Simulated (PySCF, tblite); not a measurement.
# C5H15BN2Si: geometry, infrared bands and NMR shifts

Wanted: the infrared bands and NMR shifts of C5H15BN2Si (`CB(C)[C@@H]1CC[Si]1(N)N`), by calculation.

Programs: tblite 0.8.0 and PySCF 2.14.0, with density-fitted response routines of our own. Each step states its level of theory. These are calculated values for one molecule in the gas phase, unless marked as measured. Atoms are numbered from 0 throughout.

### Step 1. The starting structure

24 atoms, charge 0, multiplicity 1; geometry from: force field or distance geometry start.

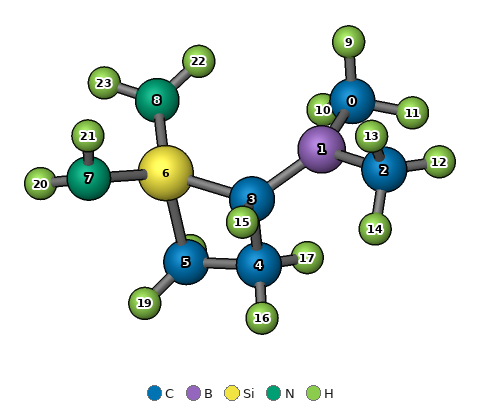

As it starts; carbon blue, boron purple, silicon yellow, nitrogen teal, hydrogen green, atoms numbered; sticks join atoms by distance.

### Step 2. Relaxing the molecule with GFN2-xTB

The job: settings as JSON, then the geometry in Å.

```
{"job": {"kind": "relax", "xc": "GFN2-xTB", "basis": "xTB"}, "charge": 0, "multiplicity": 1}
C      1.933500     1.334400     0.121300
B      1.462100    -0.170200     0.083300
C      2.660500    -1.205800    -0.257800
C      0.029700    -0.695000    -0.152000
C     -0.487400    -0.401800    -1.540300
C     -1.855500     0.161600    -1.249400
Si    -1.431600     0.052000     0.579700
N     -2.426600    -1.108900     1.492100
N     -1.437100     1.618600     1.302800
H      2.311800     1.503100     1.168100
H      1.151600     2.053800    -0.155200
H      2.818900     1.440700    -0.539900
H      3.496600    -0.680700    -0.703900
H      2.881200    -1.739300     0.673200
H      2.237100    -1.958200    -0.969100
H      0.015100    -1.822400    -0.024100
H     -0.600100    -1.322400    -2.144500
H      0.168000     0.342500    -2.045500
H     -2.008600     1.222700    -1.522100
H     -2.702100    -0.498000    -1.452900
H     -3.398300    -0.717300     1.545700
H     -2.012000    -1.367500     2.396600
H     -0.555000     2.097200     1.540700
H     -2.263500     1.880900     1.860700
```

The run is started by

```bash
$ OMP_NUM_THREADS=1 python probes_run.py task.json out
```

One launch serves the whole session: the jobs run in the order shown.

Standard output:

```text
step      E/eV     max force
  0    -737.61551    3.522
  1    -738.06151    1.093
  2    -738.17471    0.634
  3    -738.27081    0.598
  4    -738.32467    0.488
  5    -738.37396    0.436
  6    -738.40510    0.440
  7    -738.43400    0.493
  8    -738.45464    0.346
  9    -738.46884    0.215
 10    -738.47796    0.176
 11    -738.48492    0.204
 12    -738.49107    0.192
 13    -738.49594    0.142
 14    -738.49914    0.100
 15    -738.50168    0.109
 16    -738.50437    0.120
 17    -738.50693    0.107
 18    -738.50891    0.116
 19    -738.51048    0.114
 20    -738.51223    0.122
 21    -738.51437    0.113
 22    -738.51646    0.126
 23    -738.51817    0.095
 24    -738.51983    0.098
 25    -738.52200    0.139
 26    -738.52474    0.156
 27    -738.52740    0.130
 28    -738.52942    0.089
 29    -738.53108    0.101
 30    -738.53281    0.115
 31    -738.53454    0.135
 32    -738.53599    0.112
 33    -738.53720    0.069
 34    -738.53850    0.103
 35    -738.54022    0.114
 36    -738.54225    0.152
 37    -738.54423    0.126
 38    -738.54612    0.115
 39    -738.54833    0.118
 40    -738.55138    0.164
 41    -738.55526    0.196
 42    -738.55914    0.180
 43    -738.56053    0.387
 44    -738.56591    0.170
 45    -738.56931    0.122
 46    -738.57566    0.145
 47    -738.58005    0.208
 48    -738.58390    0.150
 49    -738.58824    0.124
 50    -738.59112    0.152
 51    -738.59480    0.178
 52    -738.59698    0.398
 53    -738.60283    0.160
 54    -738.60792    0.145
 55    -738.61356    0.195
 56    -738.61858    0.198
 57    -738.62304    0.164
 58    -738.62615    0.221
 59    -738.62719    0.187
 60    -738.62932    0.124
 61    -738.63147    0.226
 62    -738.63381    0.252
 63    -738.63652    0.211
 64    -738.63982    0.202
 65    -738.64365    0.148
 66    -738.64734    0.129
 67    -738.64673    0.461
 68    -738.65238    0.131
 69    -738.65492    0.123
 70    -738.66311    0.150
 71    -738.66668    0.181
 72    -738.67441    0.175
 73    -738.67891    0.133
 74    -738.68051    0.324
 75    -738.68287    0.272
 76    -738.68563    0.106
 77    -738.68792    0.139
 78    -738.69092    0.231
 79    -738.69395    0.168
 80    -738.69767    0.135
 81    -738.70209    0.123
 82    -738.70539    0.268
 83    -738.70813    0.119
 84    -738.71037    0.088
 85    -738.71256    0.091
 86    -738.71443    0.100
 87    -738.71692    0.098
 88    -738.71933    0.116
 89    -738.72200    0.131
 90    -738.72451    0.109
 91    -738.72682    0.128
 92    -738.72877    0.111
 93    -738.73072    0.097
 94    -738.73276    0.094
 95    -738.73495    0.098
 96    -738.73748    0.106
 97    -738.74016    0.122
 98    -738.74290    0.113
 99    -738.74515    0.103
100    -738.74669    0.106
101    -738.74791    0.097
102    -738.74931    0.097
103    -738.75113    0.114
104    -738.75288    0.112
105    -738.75408    0.077
106    -738.75485    0.064
107    -738.75552    0.051
108    -738.75641    0.077
109    -738.75766    0.083
110    -738.75938    0.105
111    -738.76176    0.117
112    -738.76487    0.142
113    -738.76816    0.133
114    -738.77091    0.136
115    -738.77308    0.158
116    -738.77478    0.079
117    -738.77581    0.166
118    -738.77720    0.087
119    -738.77817    0.058
120    -738.77969    0.046
121    -738.78022    0.034
122    -738.78070    0.041
123    -738.78094    0.038
124    -738.78124    0.039
125    -738.78144    0.042
126    -738.78158    0.026
127    -738.78170    0.026
128    -738.78184    0.025
129    -738.78205    0.032
130    -738.78231    0.038
131    -738.78266    0.041
132    -738.78307    0.039
133    -738.78351    0.035
134    -738.78393    0.041
135    -738.78433    0.039
136    -738.78469    0.035
137    -738.78499    0.038
138    -738.78520    0.040
139    -738.78537    0.035
140    -738.78552    0.030
141    -738.78566    0.026
142    -738.78578    0.024
143    -738.78591    0.023
144    -738.78606    0.024
145    -738.78625    0.028
146    -738.78647    0.028
147    -738.78669    0.032
148    -738.78683    0.029
149    -738.78704    0.029
150    -738.78727    0.031
151    -738.78750    0.034
152    -738.78767    0.033
153    -738.78782    0.035
154    -738.78797    0.027
155    -738.78816    0.028
156    -738.78835    0.023
157    -738.78852    0.024
158    -738.78866    0.024
159    -738.78882    0.026
160    -738.78901    0.028
161    -738.78921    0.028
162    -738.78941    0.025
163    -738.78961    0.028
164    -738.78987    0.041
165    -738.79022    0.047
166    -738.79062    0.059
167    -738.79107    0.054
168    -738.79156    0.053
169    -738.79215    0.057
170    -738.79257    0.059
171    -738.79305    0.049
172    -738.79326    0.108
173    -738.79372    0.141
174    -738.79423    0.081
175    -738.79490    0.109
176    -738.79566    0.147
177    -738.79702    0.088
178    -738.79877    0.095
179    -738.79997    0.236
180    -738.80073    0.378
181    -738.79817    0.342
182    -738.80464    0.112
183    -738.80667    0.119
184    -738.80854    0.292
185    -738.81262    0.235
186    -738.81793    0.188
187    -738.81932    0.317
188    -738.82215    0.143
189    -738.82648    0.163
190    -738.81584    0.821
191    -738.83043    0.206
192    -738.83190    0.074
193    -738.83374    0.157
194    -738.83591    0.282
195    -738.83866    0.195
196    -738.84240    0.133
197    -738.84404    0.107
198    -738.84708    0.090
199    -738.84824    0.094
200    -738.84910    0.087
201    -738.84997    0.086
202    -738.85113    0.076
203    -738.85229    0.059
204    -738.85281    0.140
205    -738.85337    0.092
206    -738.85428    0.074
207    -738.85517    0.090
208    -738.85581    0.089
209    -738.85640    0.067
210    -738.85681    0.071
211    -738.85727    0.072
212    -738.85773    0.067
213    -738.85824    0.073
214    -738.85865    0.076
215    -738.85927    0.063
216    -738.85984    0.071
217    -738.86056    0.056
218    -738.86085    0.044
219    -738.86124    0.039
220    -738.86146    0.040
221    -738.86168    0.035
222    -738.86189    0.034
223    -738.86203    0.036
224    -738.86211    0.033
225    -738.86218    0.031
226    -738.86226    0.026
227    -738.86235    0.022
228    -738.86243    0.017
229    -738.86249    0.021
230    -738.86257    0.025
231    -738.86267    0.030
232    -738.86278    0.025
233    -738.86290    0.029
234    -738.86300    0.026
235    -738.86310    0.030
236    -738.86320    0.024
237    -738.86327    0.018
238    -738.86333    0.017
239    -738.86339    0.016
240    -738.86344    0.016
241    -738.86349    0.016
242    -738.86354    0.016
243    -738.86359    0.014
244    -738.86365    0.013
245    -738.86370    0.012
246    -738.86375    0.013
247    -738.86380    0.014
248    -738.86385    0.013
249    -738.86390    0.016
250    -738.86395    0.016
251    -738.86400    0.015
252    -738.86407    0.017
253    -738.86414    0.024
254    -738.86420    0.027
255    -738.86424    0.022
256    -738.86427    0.015
257    -738.86429    0.012
258    -738.86431    0.011
259    -738.86433    0.011
260    -738.86435    0.010
261    -738.86438    0.012
262    -738.86441    0.012
263    -738.86444    0.011
264    -738.86446    0.010
265    -738.86448    0.012
266    -738.86451    0.012
267    -738.86453    0.011
268    -738.86456    0.015
269    -738.86459    0.016
270    -738.86463    0.014
271    -738.86466    0.015
272    -738.86469    0.014
273    -738.86472    0.012
274    -738.86475    0.013
275    -738.86478    0.012
276    -738.86481    0.012
277    -738.86483    0.013
278    -738.86485    0.011
279    -738.86488    0.010
280    -738.86490    0.007
```

It took 4.8 s on 1 thread of Arm Neoverse N1, shared host; peak memory 0.18 GiB.

Step by step: (not every step is listed)

| step | energy from step 0 (eV) | largest force (eV/Å) |
| --- | --- | --- |
| 0 | 0.0000 | 3.5216 |
| 1 | -0.4460 | 1.0928 |
| 2 | -0.5592 | 0.6338 |
| 3 | -0.6553 | 0.5978 |
| 4 | -0.7092 | 0.4877 |
| 5 | -0.7585 | 0.4365 |
| 6 | -0.7896 | 0.4397 |
| 7 | -0.8185 | 0.4928 |
| 8 | -0.8391 | 0.3463 |
| 34 | -0.9230 | 0.1033 |
| 60 | -1.0138 | 0.1242 |
| 86 | -1.0989 | 0.1003 |
| 112 | -1.1494 | 0.1422 |
| 138 | -1.1697 | 0.0399 |
| 164 | -1.1744 | 0.0407 |
| 190 | -1.2003 | 0.8210 |
| 216 | -1.2443 | 0.0707 |
| 242 | -1.2480 | 0.0156 |
| 268 | -1.2491 | 0.0150 |
| 275 | -1.2493 | 0.0122 |
| 276 | -1.2493 | 0.0119 |
| 277 | -1.2493 | 0.0127 |
| 278 | -1.2493 | 0.0114 |
| 279 | -1.2494 | 0.0103 |
| 280 | -1.2494 | 0.0075 |

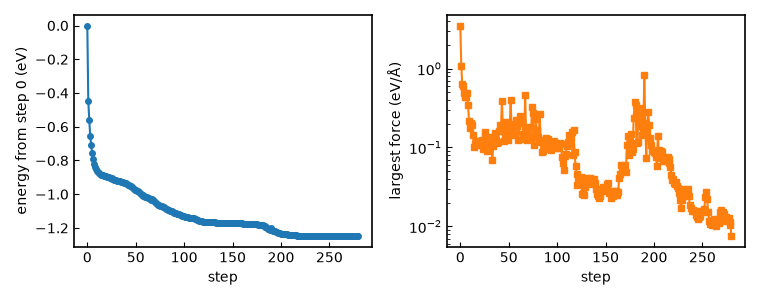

Energy and largest force along the relaxation.

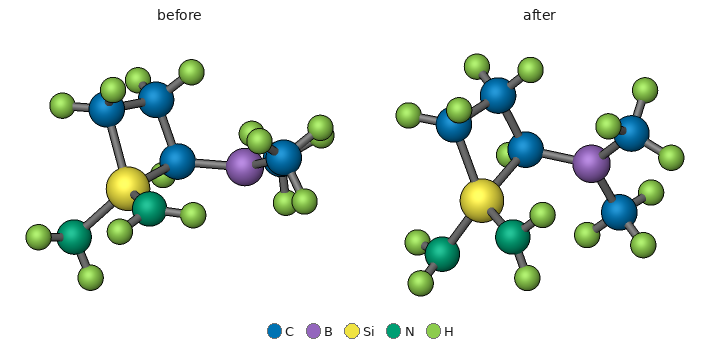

The geometry before (left) and after (right).

Distances of close pairs at the start and the end, largest changes first:

| bond | before (Å) | after (Å) | change (Å) |
| --- | --- | --- | --- |
| C3–Si6 | 1.797 | 1.942 | +0.145 |
| Si6–N7 | 1.781 | 1.727 | -0.054 |
| C3–H15 | 1.135 | 1.090 | -0.045 |
| N7–H20 | 1.049 | 1.006 | -0.043 |
| C0–H9 | 1.126 | 1.088 | -0.037 |
| C4–C5 | 1.508 | 1.544 | +0.037 |
| B1–C2 | 1.620 | 1.585 | -0.035 |
| C3–C4 | 1.510 | 1.544 | +0.034 |

The final coordinates are the input of the step that follows.

### Step 3. Vibrational analysis with GFN2-xTB

The job: settings as JSON, then the geometry in Å.

```
{"job": {"kind": "ir", "xc": "GFN2-xTB", "basis": "xTB"}, "charge": 0, "multiplicity": 1}
C      1.967274     1.209503    -0.689082
B      1.410650    -0.202411    -0.227633
C      2.278371    -1.083565     0.763482
C      0.016497    -0.702987    -0.657615
C     -0.768641    -0.047124    -1.813769
C     -2.026834     0.466848    -1.080225
Si    -1.306274    -0.057290     0.608734
N     -1.945378    -1.288827     1.636371
N     -1.041458     1.276370     1.673446
H      2.763522     1.590398    -0.052405
H      1.190238     1.970810    -0.740738
H      2.382360     1.130309    -1.694564
H      2.622598    -0.510244     1.623219
H      1.751026    -1.958139     1.138650
H      3.178894    -1.438189     0.261708
H     -0.047114    -1.789735    -0.713398
H     -1.006869    -0.760180    -2.602669
H     -0.210483     0.772113    -2.262613
H     -2.212883     1.526900    -1.236345
H     -2.928214    -0.060513    -1.387476
H     -2.247912    -2.152952     1.218493
H     -2.596060    -1.002515     2.348712
H     -0.546573     2.070765     1.301624
H     -0.688472     1.060419     2.591645
```

Standard output:

```text
mode    cm-1     km/mol
  1      23.7      0.01
  2      52.4      0.14
  3      57.7      1.02
  4      81.1      0.44
  5     105.3      0.35
  6     116.0      0.65
  7     176.1      2.39
  8     207.2     18.02
  9     209.6      0.66
 10     217.5     13.83
 11     222.7      3.22
 12     233.4     13.58
 13     289.1      0.24
 14     372.7      2.74
 15     393.4      6.29
 16     491.3     12.91
 17     529.5    191.27
 18     578.4    218.93
 19     629.5    109.12
 20     681.6     13.25
 21     697.5    109.63
 22     733.4      2.66
 23     769.0     15.75
 24     794.7     63.41
 25     807.7     17.59
 26     857.3      3.19
 27     861.7      7.82
 28     876.3     28.48
 29     894.6     37.81
 30     926.8    215.09
 31     931.6    192.11
 32     991.0    256.60
 33    1003.9     34.46
 34    1047.6      7.13
 35    1070.3     40.43
 36    1145.7    114.29
 37    1189.5     28.13
 38    1208.6    150.35
 39    1214.3      6.02
 40    1277.3      1.80
 41    1309.7     94.26
 42    1387.6     25.08
 43    1394.7      8.70
 44    1479.4      1.47
 45    1495.9      1.29
 46    1497.5      0.57
 47    1504.0     18.55
 48    1505.8      1.90
 49    1508.4     56.37
 50    1515.0     17.06
 51    1517.7      8.25
 52    2963.4     25.40
 53    2980.0     24.01
 54    2993.0     13.22
 55    2998.0     32.25
 56    2999.0    135.49
 57    3006.4     55.59
 58    3009.0     12.10
 59    3013.4     51.47
 60    3016.1     83.17
 61    3024.1     55.34
 62    3027.9     44.39
 63    3474.2      1.43
 64    3479.7      1.10
 65    3510.4      1.05
 66    3519.4      2.69
```

Wall time 2.1 s (1 thread of Arm Neoverse N1, shared host); peak memory 0.18 GiB.

The strongest bands and the atoms that carry them (share of the mass-weighted mode):

| cm⁻¹ | km/mol | atoms |
| --- | --- | --- |
| 530 | 191.3 | H20 38 %, H21 37 %, N7 21 % |
| 578 | 218.9 | H23 36 %, H22 35 %, N8 21 % |
| 927 | 215.1 | Si6 35 %, N7 17 % |
| 932 | 192.1 | Si6 28 %, N8 18 % |
| 991 | 256.6 | H15 55 %, C3 15 % |
| 1146 | 114.3 | B1 42 % |
| 1209 | 150.3 | B1 43 %, H15 34 % |
| 2999 | 135.5 | H19 27 %, H14 21 %, H16 19 %, H18 11 % |

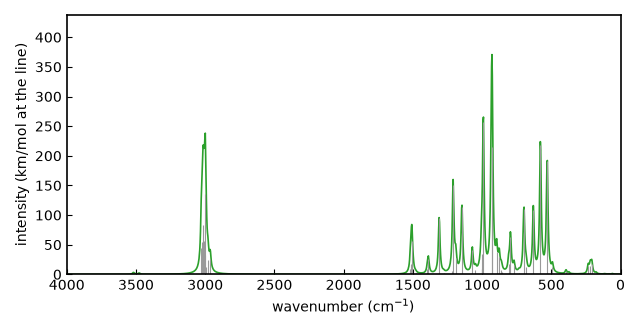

The infrared spectrum from these modes, unscaled. Lines are broadened to a width of 14 cm⁻¹ (Lorentzian).

(Part 1 of 2 ends here.)
